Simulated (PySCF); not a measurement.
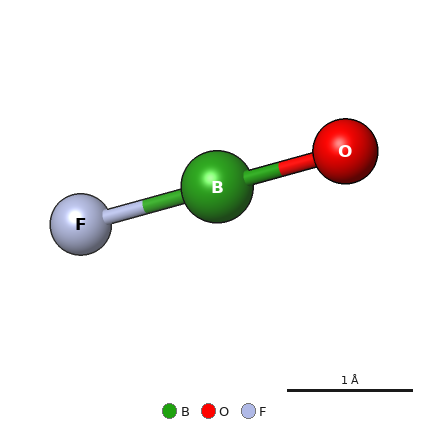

Figure made from data computed with PySCF.

Rendered structure (ball-and-stick style). Every bond is drawn as one stick, whatever its order.

Identify the structure.

It has 3 atoms: 1 boron, 1 oxygen and 1 fluorine (BOF). The point group is C∞v. All atoms lie on one line. Coordination: 1 B linear.

The PBE0-D4/def2-TZVP relaxation behind this (3 atoms in its input) took 10 s on 4 threads of Arm Neoverse V2. The host was shared, so the time is rough.
